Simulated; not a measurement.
# OsSe (element-swapped structure): how the settings move a single-point run, part 2 of 2

Aim: see which settings change the result for OsSe (element-swapped structure), by how much, and at what cost.

Reference level DFT r2SCAN, plane waves, PAW, scalar-relativistic, no spin polarisation. The steps go on from the part before.

### 5 Changed: mp_grid.grid [4, 4, 4], ecutrho_ratio 4

input.yaml reads:

```yaml
crystal:
  lattice:
    - [0.0, 2.68466633, 2.68466633]
    - [2.68466633, 0.0, 2.68466633]
    - [2.68466633, 2.68466633, 0.0]
  atoms:
    - { symbol: Os, position: [0.0, 0.0, 0.0] }
    - { symbol: Se, position: [0.25, 0.25, 0.25] }
  symmetry: { tolerance: 0.0003 }
kpoints:
  mp_grid: { grid: [4, 4, 4], shift: [0, 0, 0] }
magnetization:
  spin_polarized: false
scf:
  occupations: { method: cold, width: 0.2221 }
hamiltonian:
  pseudopotentials: { kind: paw }
  xc: r2scan
basis:
  ecutwfc: 500
  ecutrho_ratio: 4
output:
  forces: true
  stress: true
  eigenvalues: true
```

On the command line:

```
> dft run input.yaml --threads 1 --pin off --max-ram 2560MiB --backend cpu --events-out ev --progress --plain --runs-dir out
```

The program printed:

```text
Warning: RAYON_NUM_THREADS=1 ignored (pool sized by the plan → 1); use --threads N
Engine: dft, aarch64-unknown-linux-gnu
Pseudopotentials: kind: paw
Pseudopotential: Os, paw, valence charge 16, recommended cutoff 500 eV (meta_gga), Os.paw
Pseudopotential: Se, paw, valence charge 16, recommended cutoff 500 eV (meta_gga), Se.paw
Functional definition: r2SCAN
  parameter k0 = 0.174
  parameter k1 = 0.065
  parameter a1 = 4.9479
  exchange = r2scan_x(k0 = k0, k1 = k1, a1 = a1)
  correlation = r2scan_c
Crystal: 2 atoms, lattice volume = 38.699 Å³
Basis set: ecut = 500 eV, 941 PW (Γ), exchange–correlation on 120×120×120 points (64 copies of the dense FFT grid, shifted against one another)
Bands: 20, of which v1, the nominal top of the filled ones, is band 16 counted from 1 (15 counted from 0)
Symmetry: 24 space group operations
Space group: F-43m (ITA 216), of the structure as read, at distance tolerance 1.0e-3 Å
k-points: 8 of 64 (time reversal used)
Non-local potential: Os, projectors of the file, l = 0: 3, l = 1: 2, l = 2: 2, l = 3: 1
Non-local potential: Se, projectors of the file, l = 0: 2, l = 1: 2, l = 2: 3, l = 3: 1
PAW form: soft (Blöchl's): semilocal exchange-correlation on the pseudo side does not see the compensation charge
PAW frozen core: Os, regenerated for the run's functional (the file was generated under x = pbe(κ = 0.804, μ = 0.2195149727645171), c = pbe(β = 0.06672455060314922))
PAW frozen core: Se, regenerated for the run's functional (the file was generated under x = pbe(κ = 0.804, μ = 0.2195149727645171), c = pbe(β = 0.06672455060314922))
PAW one-centre angular grid: Os, 590 points (default); XC on 160 Gauss nodes
PAW one-centre angular grid: Se, 590 points (default); XC on 160 Gauss nodes
Initial density: superposition of atomic densities (neutral atoms: chi_scale 0, normalization atom), corrected by the library's trained network
Initial wavefunctions: pseudopotential atomic-orbital guess
Functional: x = r2scan, c = r2scan; τ floored in thin density (d = 2e-4 eV/Å³)
SCF iter   1: F=—  HF=-16874.545350 eV  |F-HF|=—  |Δ(HF+E_count)|=         —  Δρ=6.95e-3  dr2=1.37e-2  dr2_τ=5.78e-2  ethr=1.77e-3  ⟨swp⟩=5.0  Hψ=697  notcnv=0
preconditioner: auto → LDOS  [insulator: Δε(μ)=0.892 eV  Ē_g=9.988 eV  σ=0.222 eV  W_gap=0.81  n_scr=14 (ndim 8)  ℏωp=22.3 eV  f_vac=0.020  D(μ)=1.12/eV (n_scr^D=8)  ε∞_Penn≈6.0  β→1.0]
SCF iter   2: F=—  HF=-16874.575300 eV  |F-HF|=—  |Δ(HF+E_count)|=   2.99e-2  S|Δr|=    0.00e0  Δρ=1.62e-3  dr2=9.76e-4  dr2_τ=1.09e-3  ethr=4.29e-5  ⟨swp⟩=2.0  Hψ=345  notcnv=0
SCF iter   3: F=—  HF=-16874.574668 eV  |F-HF|=—  |Δ(HF+E_count)|=   6.32e-4  S|Δr|=    0.00e0  Δρ=5.26e-4  dr2=1.31e-4  dr2_τ=8.85e-6  ethr=3.05e-6  ⟨swp⟩=2.0  Hψ=280  notcnv=0
SCF iter   4: F=—  HF=-16874.574584 eV  |F-HF|=—  |Δ(HF+E_count)|=   8.35e-5  S|Δr|=    0.00e0  Δρ=1.71e-4  dr2=8.16e-6  dr2_τ=2.90e-6  ethr=4.10e-7  ⟨swp⟩=2.0  Hψ=273  notcnv=0
SCF iter   5: F=—  HF=-16874.574577 eV  |F-HF|=—  |Δ(HF+E_count)|=   7.07e-6  S|Δr|=    0.00e0  Δρ=3.43e-5  dr2=3.58e-7  dr2_τ=2.11e-7  ethr=2.55e-8  ⟨swp⟩=2.0  Hψ=216  notcnv=0
SCF iter   6: F=-16874.574577 eV  HF=-16874.574577 eV  |F-HF|=8.65e-9  |Δ(HF+E_count)|=   9.34e-8  S|Δr|=    0.00e0  Δρ=8.28e-6  dr2=1.86e-8  dr2_τ=2.87e-9  ethr=3.13e-10  ⟨swp⟩=5.6  Hψ=758  notcnv=0
SCF 1 converged in 6 iterations: F = -16874.574577 eV  dr2 = 1.86e-8
SCF converged after 6 iterations
Stability not checked: this state was not tested for a lower state beside it, because cold or Methfessel-Paxton smearing, or corrected tetrahedra, fill the levels in a way that the test cannot read (fill_not_monotonic; see scf.lower_state_search)
Free energy (F): -16874.574577 eV
Harris-Foulkes:  -16874.574577 eV  (|F-HF|=8.65e-9)
Internal energy: -16874.556179 eV  (E = F + TS)
E sigma→0 (E₀):  -16874.568444 eV
Entropy (-TS):   -0.018399 eV (-9.199 meV/atom)
Fermi energy:    15.775334 eV
--- Per-component energies (eV) ---
  E_band       = -561.242620
  E_kinetic    = 689.718064
  E_local      = -3658.129363  (includes V_loc(G=0)·N_el)
  E_nonlocal   = -592.282488
  E_hartree    = 1706.430317
  E_xc         = -351.650491
  E_vxc        = -420.796472  (∫ρ·V_xc dr)
  E_paw        = -10968.191987  (= ΣΔE_a)
  E_vpaw       = -16.373144  (= ΣTr[D̂ρ^β])
  E_aug_tail   = -0.000366  (compensation charges beyond the density's cutoff)
  E_vtau       = 23.764000  (kinetic-family band-sum trace: ∫τ·v_τ [+ j·A + Jᵃ·Aᵃ] dr)
  E_ewald      = -3698.300082
  E_core_change = -2.149783  (= ΣΔE_core)
  E_smearing   = -0.018399  (= −TS)
  E_closure    = 0.000000  (closes the sum)
  Σ components = -16874.574577   (vs F -16874.574577, Δ=0.00e0)
--- Forces (eV/Å), atoms counted from 1 ---
  atom   1  Os    -0.00000000     0.00000000     0.00000000
  atom   2  Se    -0.00000000     0.00000000    -0.00000000
  max |Σ_I F_I| component: 5.18e-16 eV/Å
--- Stress (GPa, compression-positive) ---
        8.759723       0.000000       0.000000
        0.000000       8.759723      -0.000000
        0.000000      -0.000000       8.759723
  P = ⅓ Tr σ = 8.7597 GPa (87.597 kbar)
--- Band table (eV; the first three rows and the last of 8) ---
  k-point 0: bands = ["-72.7733", "-35.4584", "-35.4584", "-35.4584", "-35.4242", "-35.4242", "-31.7056", "-31.7056", "-31.7056", "-1.8404", "8.4328", "8.4328", "8.4328", "12.8102", "12.8102", "16.5324", "19.5826", "19.5826", "19.5826", "22.8431"]
  k-point 1: bands = ["-72.7729", "-35.4561", "-35.4561", "-35.4494", "-35.4243", "-35.4243", "-31.7373", "-31.7113", "-31.7113", "-1.3321", "7.8495", "8.7018", "8.7018", "12.7651", "12.7651", "16.1331", "18.5145", "18.5462", "18.5462", "22.0692"]
  k-point 2: bands = ["-72.7725", "-35.4539", "-35.4539", "-35.4403", "-35.4243", "-35.4243", "-31.7690", "-31.7171", "-31.7171", "-0.7753", "7.6164", "8.8984", "8.8984", "13.2265", "13.2265", "13.5391", "16.8921", "16.8921", "18.8378", "24.6936"]
  k-point 7: bands = ["-72.7723", "-35.4500", "-35.4498", "-35.4388", "-35.4250", "-35.4242", "-31.7629", "-31.7369", "-31.7320", "-0.4019", "8.1345", "8.1365", "9.9588", "12.0485", "12.7466", "13.6103", "14.9824", "16.3323", "22.8487", "23.1974"]
```

Run time: 1.9 s. Hardware: 1 thread of Arm Neoverse V2, shared host; peak memory 0.39 GiB.

Changing the k-point mesh moves the energy by -100.0 meV/atom, and the pressure goes from 10.4 to 8.8 GPa. The energy is not variational in the mesh, so the sign tells nothing. The variant is not converged in its settings.

### 6 Variant: scf.algorithm direct_min, xc lda

input.yaml reads:

```yaml
crystal:
  lattice:
    - [0.0, 2.68466633, 2.68466633]
    - [2.68466633, 0.0, 2.68466633]
    - [2.68466633, 2.68466633, 0.0]
  atoms:
    - { symbol: Os, position: [0.0, 0.0, 0.0] }
    - { symbol: Se, position: [0.25, 0.25, 0.25] }
  symmetry: { tolerance: 0.0003 }
kpoints:
  mp_grid: { grid: [6, 6, 6], shift: [0, 0, 0] }
magnetization:
  spin_polarized: false
scf:
  occupations: { method: cold, width: 0.2221 }
  algorithm: direct_min
hamiltonian:
  pseudopotentials: { kind: paw }
  xc: lda
basis:
  ecutwfc: 500
output:
  forces: true
  stress: true
  eigenvalues: true
```

On the command line:

```
> dft run input.yaml --threads 1 --pin off --max-ram 2560MiB --backend cpu --events-out ev --progress --plain --runs-dir out
```

The program printed:

```text
Warning: RAYON_NUM_THREADS=1 ignored (pool sized by the plan → 1); use --threads N
[... 2 set-up lines as earlier in the session ...]
Pseudopotential: Os, paw, valence charge 16, recommended cutoff 420 eV (normal), Os.paw
Pseudopotential: Se, paw, valence charge 16, recommended cutoff 420 eV (normal), Se.paw
Functional definition: SPW92
  exchange = slater_x
  correlation = pw_c
Crystal: 2 atoms, lattice volume = 38.699 Å³
Basis set: ecut = 500 eV, 941 PW (Γ)
Bands: 20, of which v1, the nominal top of the filled ones, is band 16 counted from 1 (15 counted from 0)
[... 2 set-up lines as earlier in the session ...]
k-points: 16 of 216 (time reversal used)
[... 3 set-up lines as earlier in the session ...]
PAW frozen core: Os, regenerated for the run's functional, and the local potential with it (the file was generated under x = pbe(κ = 0.804, μ = 0.2195149727645171), c = pbe(β = 0.06672455060314922))
PAW frozen core: Se, regenerated for the run's functional, and the local potential with it (the file was generated under x = pbe(κ = 0.804, μ = 0.2195149727645171), c = pbe(β = 0.06672455060314922))
PAW one-centre angular grid: Os, 590 points (default); XC on 64 Gauss nodes
PAW one-centre angular grid: Se, 590 points (default); XC on 64 Gauss nodes
[... 2 set-up lines as earlier in the session ...]
Functional: x = slater, c = lda
SCF iter   1: F=—  HF=-16500.279048 eV  |F-HF|=—  |Δ(HF+E_count)|=         —  Δρ=5.97e-3  dr2=8.20e-3  ethr=1.77e-3  ⟨swp⟩=6.4  Hψ=1304  notcnv=0
preconditioner: auto → LDOS  [metal: Δε(μ)=0.078 eV  Ē_g=9.381 eV  σ=0.222 eV  W_gap=0.20  n_scr=14 (ndim 8)  ℏωp=22.3 eV  f_vac=0.020  D(μ)=2.29/eV (n_scr^D=14)  β→1.0]
iter 2 solved again at ethr=1.57e-6 eV; its pass at ethr=2.56e-5 eV (dr2=5.01e-4 eV) is discarded
SCF iter   2: F=—  HF=-16500.277836 eV  |F-HF|=—  |Δ(HF+E_count)|=   1.21e-3  Δρ=9.44e-4  dr2=5.07e-4  ethr=1.57e-6  ⟨swp⟩=2.8  Hψ=1311  notcnv=0
SCF iter   3: F=—  HF=-16500.277671 eV  |F-HF|=—  |Δ(HF+E_count)|=   1.65e-4  Δρ=1.55e-4  dr2=9.42e-6  ethr=1.57e-6  ⟨swp⟩=3.0  Hψ=678  notcnv=0
SCF iter   4: F=—  HF=-16500.277655 eV  |F-HF|=—  |Δ(HF+E_count)|=   1.69e-5  Δρ=1.44e-5  dr2=1.04e-7  ethr=2.94e-8  ⟨swp⟩=2.6  Hψ=593  notcnv=0
SCF iter   5: F=—  HF=-16500.277655 eV  |F-HF|=—  |Δ(HF+E_count)|=   1.34e-8  Δρ=2.58e-6  dr2=2.66e-9  ethr=3.26e-10  ⟨swp⟩=4.1  Hψ=859  notcnv=0
Mixer restart at iter 5: flushing history
iteration 6: the input's own smearing fills from here on; a Gaussian of 0.2221 eV has filled iterations ahead of it
SCF iter   6: F=—  HF=-16500.257418 eV  |F-HF|=—  |Δ(HF+E_count)|=         —  Δρ=1.19e-4  dr2=8.72e-6  ethr=8.32e-12  ⟨swp⟩=4.0  Hψ=785  notcnv=0
SCF iter   7: F=—  HF=-16500.257416 eV  |F-HF|=—  |Δ(HF+E_count)|=   2.01e-6  S|Δr|=    0.00e0  Δρ=3.11e-5  dr2=3.74e-7  ethr=8.32e-12  ⟨swp⟩=5.0  Hψ=1207  notcnv=0
SCF iter   8: F=-16500.257416 eV  HF=-16500.257416 eV  |F-HF|=5.50e-8  |Δ(HF+E_count)|=   5.41e-8  S|Δr|=    0.00e0  Δρ=9.72e-6  dr2=5.11e-8  ethr=8.32e-12  ⟨swp⟩=4.0  Hψ=1033  notcnv=0
SCF 1 converged in 8 iterations: F = -16500.257416 eV  dr2 = 5.11e-8
  Residual-converged pass: ⟨swp⟩=1.5  Hψ=331  notcnv=0  max |occ|·‖R‖ = 6.7e-6 eV (tolerance 6.7e-6 eV)  dr2=5.11e-8  dr2_onsite=1.09e-8  max |Δocc| = 7.8e-13
SCF converged after 8 iterations
Stability not checked: this state was not tested for a lower state beside it, because cold or Methfessel-Paxton smearing, or corrected tetrahedra, fill the levels in a way that the test cannot read (fill_not_monotonic; see scf.lower_state_search)
Free energy (F): -16500.257416 eV
Harris-Foulkes:  -16500.257416 eV  (|F-HF|=5.50e-8)
Internal energy: -16500.226077 eV  (E = F + TS)
E sigma→0 (E₀):  -16500.246969 eV
Entropy (-TS):   -0.031339 eV (-15.669 meV/atom)
Fermi energy:    15.100670 eV
--- Per-component energies (eV) ---
  E_band       = -542.966101
  E_kinetic    = 689.597438
  E_local      = -3672.014874  (includes V_loc(G=0)·N_el)
  E_nonlocal   = -579.782359
  E_hartree    = 1705.480406
  E_xc         = -369.262101
  E_vxc        = -383.237396  (∫ρ·V_xc dr)
  E_paw        = -10578.524218  (= ΣΔE_a)
  E_vpaw       = -8.483626  (= ΣTr[D̂ρ^β])
  E_aug_tail   = -0.000384  (compensation charges beyond the density's cutoff)
  E_ewald      = -3698.300082
  E_core_change = 2.580096  (= ΣΔE_core)
  E_smearing   = -0.031339  (= −TS)
  E_closure    = 0.000000  (closes the sum)
  Σ components = -16500.257416   (vs F -16500.257416, Δ=0.00e0)
--- Forces (eV/Å), atoms counted from 1 ---
  atom   1  Os    -0.00000000     0.00000000    -0.00000000
  atom   2  Se    -0.00000000     0.00000000    -0.00000000
  max |Σ_I F_I| component: 3.24e-16 eV/Å
--- Stress (GPa, compression-positive) ---
        5.041183       0.000000       0.000000
        0.000000       5.041183      -0.000000
        0.000000      -0.000000       5.041183
  P = ⅓ Tr σ = 5.0412 GPa (50.412 kbar)
--- Band table (eV; the first three rows and the last of 16) ---
  k-point 0: bands = ["-71.0567", "-34.7581", "-34.7581", "-34.7581", "-34.7298", "-34.7298", "-30.5340", "-30.5340", "-30.5340", "-1.4072", "8.5509", "8.5509", "8.5509", "12.8146", "12.8146", "15.7697", "19.1072", "19.1072", "19.1072", "22.2572"]
  k-point 1: bands = ["-71.0566", "-34.7573", "-34.7573", "-34.7547", "-34.7298", "-34.7298", "-30.5476", "-30.5364", "-30.5364", "-1.1705", "8.1965", "8.6903", "8.6903", "12.7358", "12.7358", "16.4666", "17.7626", "18.7054", "18.7054", "21.4125"]
  k-point 2: bands = ["-71.0562", "-34.7556", "-34.7556", "-34.7478", "-34.7299", "-34.7299", "-30.5748", "-30.5413", "-30.5413", "-0.6647", "7.7758", "8.9289", "8.9289", "12.8654", "12.8654", "14.5227", "17.4229", "17.4229", "18.1010", "22.0578"]
  k-point 15: bands = ["-71.0558", "-34.7517", "-34.7515", "-34.7432", "-34.7307", "-34.7295", "-30.5841", "-30.5598", "-30.5563", "-0.0409", "7.6150", "9.0374", "10.0362", "11.8492", "12.6935", "13.5517", "14.5845", "15.7567", "21.7096", "22.1618"]
```

Run time: 4.2 s. Hardware: 1 thread of Arm Neoverse V2, shared host; peak memory 0.3 GiB.

After a change of functional the difference of the totals has no physical meaning; the pressure goes from 10.4 to 5.0 GPa. At this fixed cell a lower pressure means that this functional prefers a smaller volume than the reference.

### 7 Side by side

This closing draws on all 2 parts.

```tsv
run	ending	energy change	pressure (GPa)	gap (eV)	force (eV/Å)	cycles	time
reference	converged	0	10.4	0.00	0.00	7	3.7 s
1: mp_grid.shift [0.5, 0.5, 0.5], chi_scale 0.3, n_extra_bands 16	converged	-29.0 meV/atom	9.7	0.00	0.33	9	7.1 s
2: mp_grid.grid [9, 9, 9]	converged	-28.1 meV/atom	9.8	0.00	0.00	6	5 s
3: mp_grid.grid [4, 4, 4], ecutrho_ratio 4	converged	-100.0 meV/atom	8.8	0.00	0.00	6	1.9 s
4: scf.algorithm direct_min, xc lda	converged	not comparable	5.0	0.00	0.00	8	4.2 s
```

Times don't compare one to one where runs were asked for different outputs or read a saved state (see the inputs); cycles may leave out searches for a lower state.

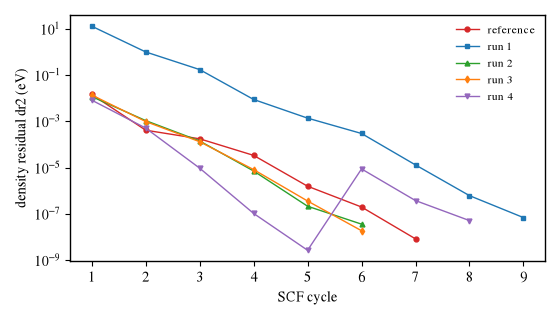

Residual by cycle in the longest SCF loop of each run; runs are numbered as in the table.

**Reading.** Of the converged runs whose energies compare with the reference's, «mp_grid.grid [4, 4, 4], ecutrho_ratio 4» moves the energy most (-100.0 meV/atom) and «mp_grid.grid [9, 9, 9]» least (-28.1 meV/atom). Of the variants the dearest is «mp_grid.shift [0.5, 0.5, 0.5], chi_scale 0.3, n_extra_bands 16» (7.1 s), the cheapest «mp_grid.grid [4, 4, 4], ecutrho_ratio 4» (1.9 s), on a shared host. The reference has no spin polarisation; with Os present, a magnetic state may lie lower.

Caveats on the reference run: its mesh is coarse for a cell with so small a gap or none; the structure is made up and not relaxed.
